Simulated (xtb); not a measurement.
**[CH7B5O]2− ([closo-1-(OMe)B5H4]2-): GFN1-xTB**

Aim: the vertical singlet–triplet gap of [CH7B5O]2− ([closo-1-(OMe)B5H4]2-) at GFN1-xTB, from 2 runs. 

The results are computed with xtb 6.7.1.

2 further runs of the same task are left out: 2 set aside as unsound or not needed.

### Step 1. The structure to begin with

[CH7B5O]2− has 14 atoms, charge -2, and is taken as a singlet. The shape is that of a GFN2-xTB optimisation.

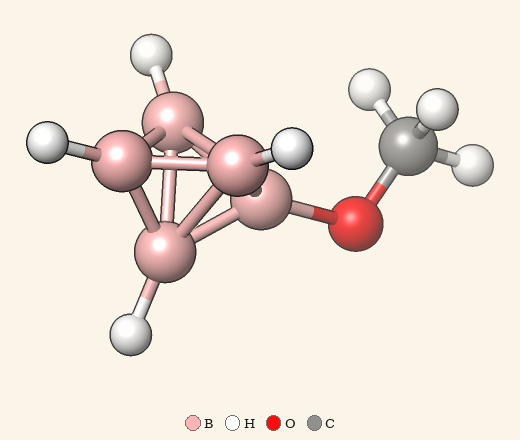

The structure, seen from a chosen angle (boron pink, hydrogen white, oxygen red, carbon grey).

### Step 2. Energy and gradient at GFN1-xTB

coord reads:

```
$coord
     -0.266186821915     -0.188122235706      2.726648030700  b
      0.754473155257     -3.191331684746      1.096135638589  b
      0.802509993345     -0.411468966376     -0.171398159504  b
     -1.893751241271     -2.800989856443      2.699039132019  b
     -2.115699574609     -1.426157408994     -0.051513934157  b
      0.067689989784      1.482395658463      4.426683446936  h
      2.202721462648     -5.096912611557      0.972736522651  h
      2.611242456269      1.227641679602     -2.109917012667  o
      1.522703516701      3.390489921020     -2.856887955209  c
     -0.294853967225      3.128101448616     -3.908010317510  h
      2.800063890642      4.474701387763     -4.173403454452  h
      1.065352000019      4.723427140286     -1.277303682157  h
     -3.299480710858     -4.111892869096      4.217566353985  h
     -3.956765251525     -1.199881602831     -1.590355711963  h
$end
```

Launch:

```console
$ xtb coord --grad --gfn 1 -c -2 --json > run.log
```

The program printed:

```text
* xtb version 6.7.1
[...]
          :  # basis functions                  42          :
[...]
          :  # electrons                        34          :
[...]
          :  Hamiltonian                  GFN1-xTB          :
[...]
          :  net charge                         -2          :
          :  unpaired electrons                  0          :
[...]
   *** convergence criteria satisfied after 11 iterations ***
[...]
         ::                     SUMMARY                     ::
         :::::::::::::::::::::::::::::::::::::::::::::::::::::
         :: total energy             -17.811915077692 Eh    ::
         :: gradient norm              0.126622013306 Eh/a0 ::
         :: HOMO-LUMO gap              3.373035836527 eV    ::
         ::.................................................::
         :: SCC energy               -17.999506075452 Eh    ::
         :: -> electrostatic           0.434129938045 Eh    ::
         :: repulsion energy           0.192353746624 Eh    ::
         :: dispersion energy         -0.004762748864 Eh    ::
         :: halogen bond corr.         0.000000000000 Eh    ::
         :: add. restraining           0.000000000000 Eh    ::
         :: total charge              -2.000000000000 e     ::
         :::::::::::::::::::::::::::::::::::::::::::::::::::::
[...]
        17        2.0000            0.0351030               0.9552 (HOMO)
        18                          0.1590598               4.3282 (LUMO)
[...]
     #   Z sym  total        # sym  WBO       # sym  WBO       # sym  WBO
 ---------------------------------------------------------------------------
     1   5 b    3.613 --     4 b    0.960     3 b    0.905     6 h    0.889
                             2 b    0.387     5 b    0.387
     2   5 b    3.618 --     3 b    0.958     4 b    0.903     7 h    0.891
                             5 b    0.390     1 b    0.387
     3   5 b    3.592 --     2 b    0.958     5 b    0.908     1 b    0.905
                             8 o    0.661     4 b    0.101
     4   5 b    3.858 --     1 b    0.960     5 b    0.951    13 h    0.918
                             2 b    0.903     3 b    0.101
     5   5 b    3.615 --     4 b    0.951     3 b    0.908    14 h    0.888
                             2 b    0.390     1 b    0.387
     6   1 h    0.957 --     1 b    0.889
     7   1 h    0.957 --     2 b    0.891
     8   8 o    1.884 --     9 c    1.063     3 b    0.661
[...]
          | TOTAL ENERGY              -17.811915077692 Eh   |
          | GRADIENT NORM               0.126622013306 Eh/α |
          | HOMO-LUMO GAP               3.373035836527 eV   |
           -------------------------------------------------
[...]
```

Standard error:

```text
normal termination of xtb
```

Wall time 0.052 s (1 thread of Intel Xeon Platinum 8259CL at 2.50GHz (Skylake/Cascade Lake), shared host).

### Step 3. The triplet, same level

in.coord reads:

```
$coord angs
    -0.1408600    -0.0995500     1.4428800  B
     0.3992500    -1.6887800     0.5800500  B
     0.4246700    -0.2177400    -0.0907000  B
    -1.0021300    -1.4822200     1.4282700  B
    -1.1195800    -0.7546900    -0.0272600  B
     0.0358200     0.7844500     2.3425000  H
     1.1656300    -2.6971700     0.5147500  H
     1.3818100     0.6496400    -1.1165200  O
     0.8057800     1.7941700    -1.5118000  C
    -0.1560300     1.6553200    -2.0680300  H
     1.4817300     2.3679100    -2.2084700  H
     0.5637600     2.4995300    -0.6759200  H
    -1.7460100    -2.1759200     2.2318400  H
    -2.0938300    -0.6349500    -0.8415800  H
$end
```

Launch:

```console
$ xtb --grad --json --gfn 1 --chrg -2 --uhf 2 -- in.coord > run.log
```

The program printed:

```text
* xtb version 6.7.1
[...]
          :  # basis functions                  42          :
[...]
          :  # electrons                        34          :
[...]
          :  Hamiltonian                  GFN1-xTB          :
[...]
          :  net charge                         -2          :
          :  unpaired electrons                  2          :
[...]
   *** convergence criteria satisfied after 15 iterations ***
[...]
         ::                     SUMMARY                     ::
         :::::::::::::::::::::::::::::::::::::::::::::::::::::
         :: total energy             -17.650704968834 Eh    ::
         :: gradient norm              0.197480436583 Eh/a0 ::
         :: HOMO-LUMO gap              0.082711370633 eV    ::
         ::.................................................::
         :: SCC energy               -17.838295966599 Eh    ::
         :: -> electrostatic           0.414282157446 Eh    ::
         :: repulsion energy           0.192353746629 Eh    ::
         :: dispersion energy         -0.004762748864 Eh    ::
         :: halogen bond corr.         0.000000000000 Eh    ::
         :: add. restraining           0.000000000000 Eh    ::
         :: total charge              -2.000000000000 e     ::
         :::::::::::::::::::::::::::::::::::::::::::::::::::::
[...]
        18        0.8288            0.1856159               5.0509 (HOMO)
        19        0.1649            0.1886555               5.1336 (LUMO)
[...]
     #   Z sym  total        # sym  WBO       # sym  WBO       # sym  WBO
 ---------------------------------------------------------------------------
     1   5 B    3.425 --     6 H    0.887     4 B    0.775     3 B    0.725
                             5 B    0.530     2 B    0.358
     2   5 B    3.453 --     4 B    0.895     3 B    0.890     7 H    0.878
                             1 B    0.358     5 B    0.336
     3   5 B    3.278 --     2 B    0.890     5 B    0.752     8 O    0.741
                             1 B    0.725
     4   5 B    3.506 --    13 H    0.914     2 B    0.895     5 B    0.803
                             1 B    0.775
     5   5 B    3.431 --    14 H    0.887     4 B    0.803     3 B    0.752
                             1 B    0.530     2 B    0.336
     6   1 H    0.946 --     1 B    0.887
     7   1 H    0.940 --     2 B    0.878
     8   8 O    1.926 --     9 C    1.035     3 B    0.741
[...]
          | TOTAL ENERGY              -17.650704968834 Eh   |
          | GRADIENT NORM               0.197480436583 Eh/α |
          | HOMO-LUMO GAP               0.082711370633 eV   |
           -------------------------------------------------
[...]
```

Standard error:

```text
normal termination of xtb
```

Wall time 0.06 s (1 thread of Intel Xeon Platinum 8259CL at 2.50GHz (Skylake/Cascade Lake), shared host).

### Step 4. Outcome

Level: GFN1-xTB.

| quantity | value |
| --- | --- |
| singlet: total energy | -17.81192 Eh |
| singlet: HOMO energy | 0.96 eV |
| singlet: LUMO energy | 4.33 eV |
| singlet: HOMO–LUMO gap | 3.37 eV |
| singlet: dispersion energy | -12.50 kJ/mol |
| singlet: largest force on an atom | 2.827 eV/Å |
| triplet: total energy | -17.65070 Eh |
| triplet: HOMO energy (partly filled) | 5.05 eV |
| triplet: LUMO energy | 5.13 eV |
| triplet: dispersion energy | -12.50 kJ/mol |
| triplet: largest force on an atom | 4.576 eV/Å |
| vertical energy of the triplet above the singlet | 4.387 eV |

The method runs without spin polarisation, so open shells lack the exchange term that lowers high spin: such gaps come out too high and can have the wrong sign. The largest force (singlet) is 2.83 eV/Å: the shape isn't a stationary point for this species at this level. At this shape the triplet lies 4.39 eV (423 kJ/mol) above the singlet. For an anion a state so high probably lies above electron detachment. Mulliken charges (singlet) run from -0.59 on O8 to +0.23 on C9. The HOMO (singlet) lies at positive energy, 0.96 eV: the electron is unbound at this level or held by a compact basis; values depend on the basis. The HOMO (triplet) lies at positive energy, 5.05 eV: the electron is unbound at this level or held by a compact basis; values depend on the basis.
